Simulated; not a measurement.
# V2NO2 MXene monolayer in a perpendicular field, part 3 of 3

What dipole does a perpendicular field induce in the V2NO2 MXene monolayer? A positive field points along +c.

Plane-wave DFT, PBE-D3(BJ), built-in PAW.

So far, work function, upper face (eV): step 3 (atoms held, field 0) 6.30.

**5. Atoms held, field -0.1 V/Å**

File input.yaml:

```yaml
crystal:
  lattice:
    - [2.8847343891, 0.0, 0.0]
    - [-1.4423671946, 2.4982532641, 0.0]
    - [0.0, 0.0, 22.3199339231]
  atoms:
    - { symbol: O, position: [0.3333333333, 0.6666666667, 0.4032270002] }
    - { symbol: V, position: [0.6666666667, 0.3333333333, 0.447987759], spin: 0.13 }
    - { symbol: "N", position: [0.0, 0.0, 0.5] }
    - { symbol: V, position: [0.3333333333, 0.6666666667, 0.552012241], spin: 0.13 }
    - { symbol: O, position: [0.6666666667, 0.3333333333, 0.5967729998] }
magnetization:
  spin_polarized: true
kpoints:
  mp_grid: { grid: [18, 18, 1] }
  band_path:
    path: [[0, 0, 0], [0.5, 0, 0], [0.33333333, 0.33333333, 0], [0, 0, 0]]
    npoints: 16
hamiltonian:
  xc: pbe
  dispersion: d3bj
scf:
  occupations: { method: fermi_dirac, width: 0.02585 }
  convergence: { dr2_threshold: 1.0e-10 }
efield:
  axis: 3
  dipole_correction: true
  ramp_position: 0.97
  ramp_width: 0.06
  amplitude: -0.1
output:
  write_potential: true
  write_density: true
  volumetric_format: npy
```

Launch:

```
$ dft run input.yaml --threads 2 --pin off --max-ram 3072MiB --backend cpu --events-out ev --progress --plain --runs-dir out
```

Numbers of over 12 decimals in the logs are rounded to 6 here.

Log:

```text
[...]
Crystal: 5 atoms, lattice volume = 160.855 Å³
Basis set: ecut = 420 eV, 3111 PW (Γ)
Bands: 27, of which v1, the nominal top of the filled ones, is band 22 counted from 1 (21 counted from 0)
Symmetry: 6 space group operations
k-points: 37 of 324 (time reversal used)
[...]
Starting moments: Σ|m| = 0.26 μB on 2 of 5 sites
[...]
k-point 1 ↑: bands = [... 18 lower, -3.0738, -3.0198, -1.4419, -1.3819, -0.5231, -0.1196, -0.0518, 1.0689, ... 1 higher]
  k-point 2 ↑: bands = [... 18 lower, -3.3823, -2.9145, -1.3633, -1.0656, -0.4581, -0.0291, 0.0963, 1.0363, ... 1 higher]
  k-point 36 ↓: bands = [... 18 lower, -4.4476, -4.3818, -0.6696, -0.5849, -0.0345, 0.4494, 0.9095, 1.0542, ... 1 higher]
[key lines of the parts left out:]
SCF converged after 30 iterations
Magnetization: 0.0070 μB (21.5035 up, 21.4965 down)
Free energy (F): -7348.476736 eV
Fermi energy:    -0.422523 eV
Dipole field:    D = -0.024228 V/Å  (p = -0.021537 e·Å, saw-weighted, corrected)
```

Elapsed: 23 s, on 2 threads of AMD EPYC 9R45, shared host; peak memory 0.69 GiB.

The dipole is -0.0215 e·Å.

**6. Response, atoms held**

This step: plane-wave DFT, PBE-D3(BJ), built-in PAW; response to a field along the normal, atoms held.

The dipoles give the slope, and the difference of two potentials shows where the field is screened.

Numbers from this step:

```
equivalent conductor thickness p/(ε₀AE) : 5.407 Å
distance between the outer atoms        : 4.320 Å
```

The dipole of the cell by applied field:

```csv
applied field (V/Å),dipole of the cell (e·Å)
-0.1000,-0.0215
0.0000,-7.5e-8
0.1000,0.0215
```

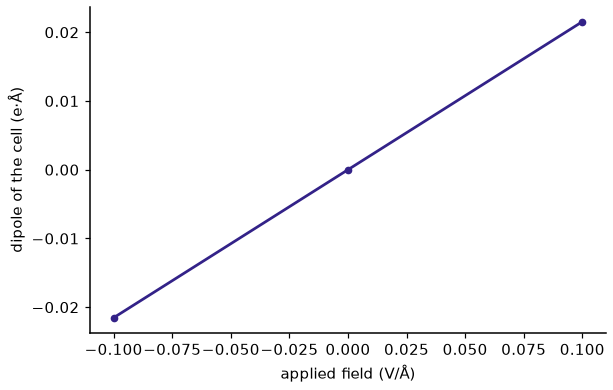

Dipole of the cell, plotted against applied field.

Total moment against applied field:

```csv
applied field (V/Å),total moment (μB)
-0.1000,0.00700
0.0000,2.7e-7
0.1000,0.00700
```

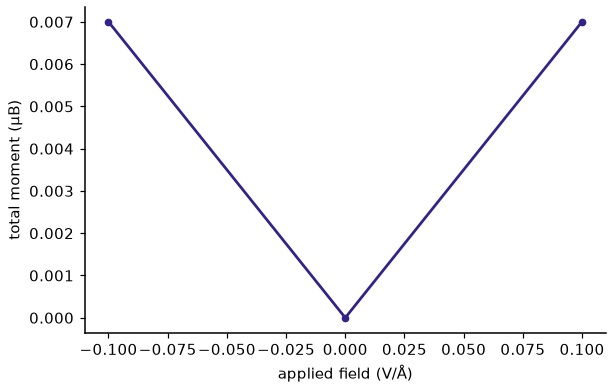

Total moment against applied field.

Local field over the applied field, running mean. From the potentials at -0.1 and 0.1 V/Å; running mean over 2.5 Å. The local field over applied field by z:

```csv
z (Å),local field over applied field
6,0.994
8,0.660
10,0.0652
12,0.0349
14,0.546
16,0.985
18,1.000
```

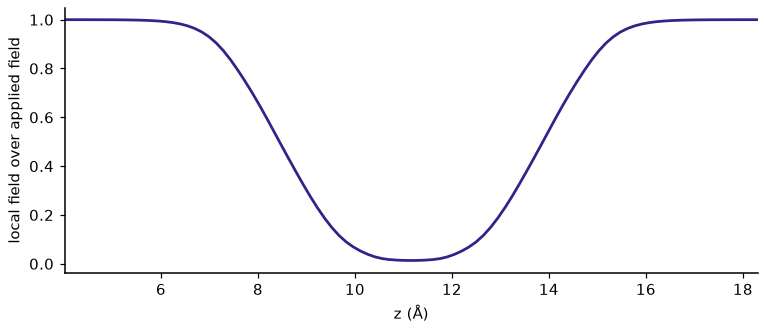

Local field over applied field against z.

The induced electron density oscillates, so the rows of the table below give means over windows of 1 Å about each position, cut where the curve ends. Its maxima inside the range that stand out by 2 % of the span (Å: e/Å³ per V/Å): 8.3: 0.00398, 9.2: 0.00201, 10.0: 4.2e-4, 10.7: 3.5e-4, 12.1: -3.5e-5, 12.6: -7.5e-5, 13.4: -0.00148. Its minima: 8.9: 0.00148, 9.7: 7.5e-5, 10.3: 3.5e-5, 11.6: -3.5e-4, 12.4: -4.2e-4, 13.1: -0.00201, 14.0: -0.00398.

Electrons, planar mean, per unit field. The induced electron density by z; means over each step:

```csv
z (Å),induced electron density (e/Å³ per V/Å)
5,2.0e-6
6,3.1e-5
7,3.9e-4
8,0.00267
9,0.00209
10,2.5e-4
11,9.1e-5
12,-2.4e-4
13,-0.00122
14,-0.00318
15,-8.1e-4
16,-7.1e-5
17,-4.9e-6
18,-3.9e-7
```

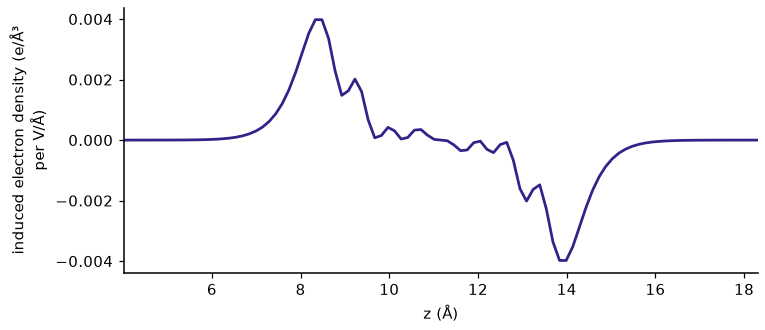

Induced electron density, plotted against z.

By hand: between -0.1 and 0.1 V/Å the dipole changes by 0.04307 e·Å, a slope of 0.2154 e·Å²/V. A perfect conductor of thickness t has p = ε₀AEt, so t = 180.95 × 0.2154 / 7.207 = 5.41 Å (e/ε₀ = 180.95 V·Å, A in Å²).

The induced dipole is that of a conductor 5.41 Å thick.

**7. What came out**

```
gap without field                          : none
work function, upper face                  : 6.30 eV
equivalent conductor thickness, atoms held : 5.41 Å
```

What this shows: The induced dipole equals that of a perfect conductor 5.41 Å thick, while the outer atoms lie 4.32 Å apart. There is no gap over 0.03 eV, with or without the field. The magnetic order is the one reached from the typed start; other orders were not compared. The MXene's terminations sit over the metal atoms of its far layer; the site over carbon or nitrogen, which some compounds prefer, was not run.

[Logs are printed without paths, hosts, clocks, repeated set-up lines and the standing remarks that a program may print on its own settings, such as how far it seeks lower states.]

[Hosts, paths, dates, database ids (printed as entryN), source tags and the programs' standing remarks are cut or masked in the printed files.]

[Maps of the electrostatic potential energy from the program leave out the sawtooth potential of an applied field or a dipole correction, so their vacuum need not be flat; planar profiles and work functions include it.]
